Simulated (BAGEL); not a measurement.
**One shape, several levels: C2HF2S− (SMILES FC(F)=C[S-])**

Aim: a comparison of 3 runs (B3LYP/6-31G*, PBE0/6-31G*, RI-MP2/6-31G*) of C2HF2S−. 

The results are computed with BAGEL 1.2.2.

1 further run of the same task is left out (set aside as unsound or not needed).

## 1. The molecule

The species is C2HF2S− (6 atoms), meant as a singlet with charge -1. SMILES: `FC(F)=C[S-]`. Geometry: relaxed at GFN2-xTB.

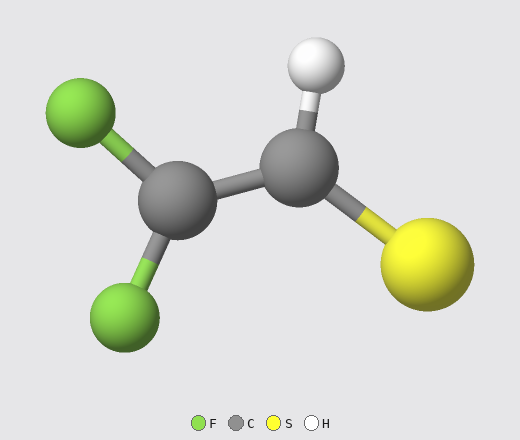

The structure, seen from a chosen angle (fluorine green, carbon grey, sulfur yellow, hydrogen white).

## 2. A single-point energy at B3LYP/6-31G(d) (density fitting with qzvpp-jkfit, spherical functions) (run 1)

job.json

```json
{ "bagel": [

{
  "title": "molecule",
  "basis": "6-31gs.json",
  "df_basis": "qzvpp-jkfit",
  "angstrom": true,
  "geometry": [
    { "atom": "F", "xyz": [       0.348730,      -0.113050,       1.803540 ] },
    { "atom": "C", "xyz": [       0.053330,      -0.419530,       0.492190 ] },
    { "atom": "F", "xyz": [      -0.109400,      -1.762020,       0.414340 ] },
    { "atom": "C", "xyz": [      -0.038610,       0.501940,      -0.466340 ] },
    { "atom": "S", "xyz": [      -0.393510,       0.270300,      -2.110730 ] },
    { "atom": "H", "xyz": [       0.139470,       1.522360,      -0.133000 ] }
  ]
},

{ "title": "ks", "xc_func": "b3lyp", "charge": -1 },

{ "title": "print", "file": "orbitals.molden", "orbitals": true }

]}
```

The basis set 6-31G* is read from a file made from the Basis Set Exchange's data (not shown).

On the command line:

```
$ BAGEL_NUM_THREADS=1 BAGEL job.json > job.out
```

Output:

```text
* using 1 threads per process

  ===============================================================
  ===============================================================

  *** Geometry ***

[... 19 lines left out ...]
    * Removing 10627 points whose weight is below 1.00e-10
[... 2 lines left out ...]
  === Nuclear Repulsion ===
   201.5930503640

       - DIIS with orbital gradients will be used.

  === KS iteration (b3lyp / 6-31gs.json) ===
      0       -644.47321285          0.14220862           0.26
      1       -569.30512670          0.18877946           0.24
      2       -425.11426774          0.23642537           0.25
[... 18 lines of this table left out ...]
     21       -674.67550159          0.00000001           0.24
    * SCF iteration converged.

    * Permanent dipole moment:
           (   -0.358944,     0.285388,    -1.946648) a.u.

    * METHOD: KS                                   5.69

    * METHOD: PRINT                                0.01

  ===============================================================
```

It took 6.3 s on 1 thread of Arm Neoverse V2, shared host; peak memory 0.32 GiB.

## 3. The energy at PBE0/6-31G(d) (density fitting with qzvpp-jkfit, spherical functions) (run 2)

calc.json

```json
{ "bagel": [

{
  "title": "molecule",
  "basis": "6-31gs.json",
  "df_basis": "qzvpp-jkfit",
  "angstrom": true,
  "geometry": [
    { "atom": "F", "xyz": [    0.348730,   -0.113050,    1.803540 ] },
    { "atom": "C", "xyz": [    0.053330,   -0.419530,    0.492190 ] },
    { "atom": "F", "xyz": [   -0.109400,   -1.762020,    0.414340 ] },
    { "atom": "C", "xyz": [   -0.038610,    0.501940,   -0.466340 ] },
    { "atom": "S", "xyz": [   -0.393510,    0.270300,   -2.110730 ] },
    { "atom": "H", "xyz": [    0.139470,    1.522360,   -0.133000 ] }
  ]
},
{ "title": "ks", "xc_func": "pbe0", "charge": -1 },
{ "title": "print", "file": "orbitals.molden", "orbitals": true }

]}
```

The basis set 6-31G* is read from a file made from the Basis Set Exchange's data (not shown).

On the command line:

```
$ BAGEL_NUM_THREADS=1 BAGEL calc.json > calc.out
```

Output:

```text
* using 1 threads per process

  ===============================================================
  ===============================================================

  *** Geometry ***

[... 19 lines left out ...]
    * Removing 10627 points whose weight is below 1.00e-10
[... 2 lines left out ...]
  === Nuclear Repulsion ===
   201.5930503640

       - DIIS with orbital gradients will be used.

  === KS iteration (pbe0 / 6-31gs.json) ===
      0       -644.06093147          0.14193375           0.25
      1       -569.00694440          0.19295116           0.24
      2       -425.71982742          0.23882429           0.24
[... 18 lines of this table left out ...]
     21       -674.24767395          0.00000001           0.24
    * SCF iteration converged.

    * Permanent dipole moment:
           (   -0.365325,     0.284457,    -1.977932) a.u.

    * METHOD: KS                                   5.59

    * METHOD: PRINT                                0.01

  ===============================================================
```

Wall time 6 s (1 thread of Arm Neoverse V2, shared host); peak memory 0.32 GiB.

## 4. The energy at RI-MP2/6-31G(d) (density fitting with qzvpp-jkfit, spherical functions) (run 3)

calc.json

```json
{ "bagel": [

{
  "title": "molecule",
  "basis": "6-31gs.json",
  "df_basis": "qzvpp-jkfit",
  "angstrom": "true",
  "geometry": [
    { "atom": "F", "xyz": [       0.348730,      -0.113050,       1.803540 ] },
    { "atom": "C", "xyz": [       0.053330,      -0.419530,       0.492190 ] },
    { "atom": "F", "xyz": [      -0.109400,      -1.762020,       0.414340 ] },
    { "atom": "C", "xyz": [      -0.038610,       0.501940,      -0.466340 ] },
    { "atom": "S", "xyz": [      -0.393510,       0.270300,      -2.110730 ] },
    { "atom": "H", "xyz": [       0.139470,       1.522360,      -0.133000 ] }
  ]
},

{
  "title": "hf",
  "charge": -1
},

{
  "title": "mp2",
  "charge": -1,
  "ncore": 9
}

]}
```

The basis set 6-31G* is read from a file made from the Basis Set Exchange's data (not shown).

On the command line:

```
$ BAGEL_NUM_THREADS=1 BAGEL calc.json > calc.out
```

Output:

```text
* using 1 threads per process

  ===============================================================
  ===============================================================

  *** Geometry ***

[... 30 lines left out ...]
    * SCF iteration converged.
[... 1 line left out ...]
    * Permanent dipole moment:
[... 2 lines left out ...]
    * METHOD: HF                                   0.94

  *** RHF ***

  === Nuclear Repulsion ===
   201.5930503640

      * DIIS with orbital gradients will be used.

  === RHF iteration (6-31gs.json) ===
      0       -672.67886583          0.00000000           0.05
    * SCF iteration converged.

    * Permanent dipole moment:
           (   -0.382932,     0.173411,    -2.004654) a.u.

  === DF-MP2 calculation ===

    * freezing 9 orbitals
    * 3-index integral transformation done
    * assembly done

      MP2 correlation energy:   -0.7079746073      0.04

      MP2 total energy:       -673.3868404376

    * METHOD: MP2                                  0.16

  ===============================================================
```

It took 1.4 s on 1 thread of Arm Neoverse V2, shared host; peak memory 0.1 GiB.

## 5. The series

| run | level | frozen core orbitals | energy (Eh) | HOMO energy (eV) | LUMO energy (eV) | HOMO–LUMO gap (eV) | wall time |
| --- | --- | --- | --- | --- | --- | --- | --- |
| 1 | B3LYP/6-31G* (density fitting with qzvpp-jkfit, spherical functions) | – | -674.675502 | 0.73 | 6.43 | 5.71 | 6.3 s |
| 2 | PBE0/6-31G* (density fitting with qzvpp-jkfit, spherical functions) | – | -674.247674 | 0.44 | 6.58 | 6.14 | 6 s |
| 3 | RI-MP2/6-31G* (density fitting with qzvpp-jkfit, spherical functions) | 9 | -673.386840 | – | – | – | 1.4 s |

## 6. Results

```
                                          quantity          value
                               run 3: total energy  -673.38684 Eh
run 3: correlation energy (9 core orbitals frozen)     -708.0 mEh
```

In words: Totals of different functionals can't be ranked against each other. In runs 1, 2 the HOMO lies above zero, so the outermost electron may be held by the basis alone. All runs together took 14 s, the longest 6.3 s.
